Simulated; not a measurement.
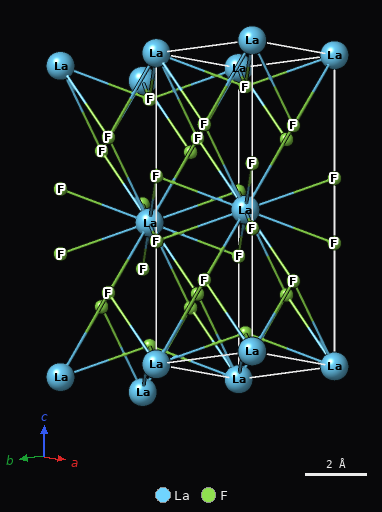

Starting structure of crystalline LaF$_{4}$ (a generated structure, set up in I4/mmm) (coarse preliminary run). The picture is a ball-and-stick view of the conventional cell (2 times the calculation's cell), repeated 1 × 2 × 1 with one cell outlined, seen from a free direction. Lengths and directions refer to the drawn axes.

All numbers below come from an electronic-structure code, DFT PBE, scalar-relativistic, plane waves, PAW.

Input
```yaml
crystal:
  lattice:
    - [-2.08963004, 2.08963004, 5.21353855]
    - [2.08963004, -2.08963004, 5.21353855]
    - [2.08963004, 2.08963004, -5.21353855]
  atoms:
    - { symbol: La, position: [0.0, 0.0, 0.0] }
    - { symbol: F, position: [0.75, 0.25, 0.5] }
    - { symbol: F, position: [0.25, 0.75, 0.5] }
    - { symbol: F, position: [0.39571801, 0.39571801, 0.0] }
    - { symbol: F, position: [0.60428199, 0.60428199, 0.0] }
basis:
  ecutwfc: 420
kpoints:
  mp_grid: { grid: [6, 6, 6] }
hamiltonian:
  xc: pbe
scf:
  occupations: { method: gaussian, width: 0.1 }
  lower_state_search: "off"
output:
  forces: true
  stress: true
  eigenvalues: true
relax:
  adjacent_minimum: "off"
  f_tol: 0.04
  max_steps: 70
  cell: { stress_tol: 0.4 }
```

Command:
```bash
dft run input.yaml --threads 1 --pin off --max-ram 2560MiB --backend cpu --events-out ev --progress --plain --runs-dir out
```

Question: Predict the outcome.

Answer: The largest moves relative to the cell, 0.43 Å, are those of F4 and F5. F4 goes along −c. La stays in place. The drawn cell changes as follows: a = b 4.179 → 4.675 Å (+11.9 %), c 10.427 → 6.641 Å (−36.3 %); the volume changes by −20.3 %. Among the contacts that change: La1–F4 4.126 → 2.201 Å, La1–F2 3.341 → 2.867 Å, La1–F4 (another image) 3.149 → 3.490 Å. New bonds form: La1–F4 (4.13 → 2.20 Å), La1–F5 (4.13 → 2.20 Å). The space group stays I4/mmm (No. 139). The energy falls by 859 meV per atom in 18 accepted moves (21 points after the start). The largest force component goes from 0.92 to 0.0044 eV/Å. Pressure: −14.00 GPa at the start and 0.10 GPa at the end. At 3 points the geometry stayed and the basis and grid were re-selected for the new cell (energy shift of 18.0 meV per atom at most each time). The run took 110 s on 1 thread of Arm Neoverse V2, on a shared host, peak memory 0.38 GiB.

The structure at the end:

```
CELL_PARAMETERS angstrom
-2.33748 2.33748 3.32043
2.33748 -2.33748 3.32043
2.33748 2.33748 -3.32043
ATOMIC_POSITIONS crystal
La 0.00000 0.00000 0.00000
F 0.75000 0.25000 0.50000
F 0.25000 0.75000 0.50000
F 0.33147 0.33147 0.00000
F 0.66853 0.66853 0.00000
```

After the run, drawn alike:

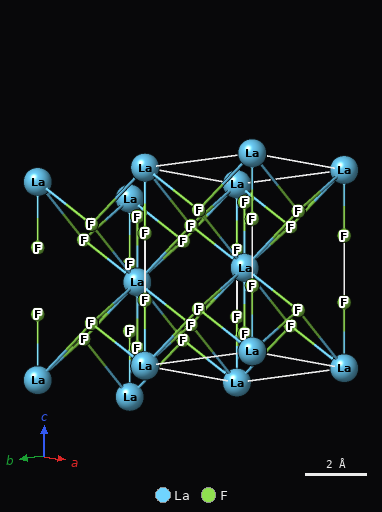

Limits of the set-up: an odd number of electrons was run without spin polarisation, which fails if the electron would localise.
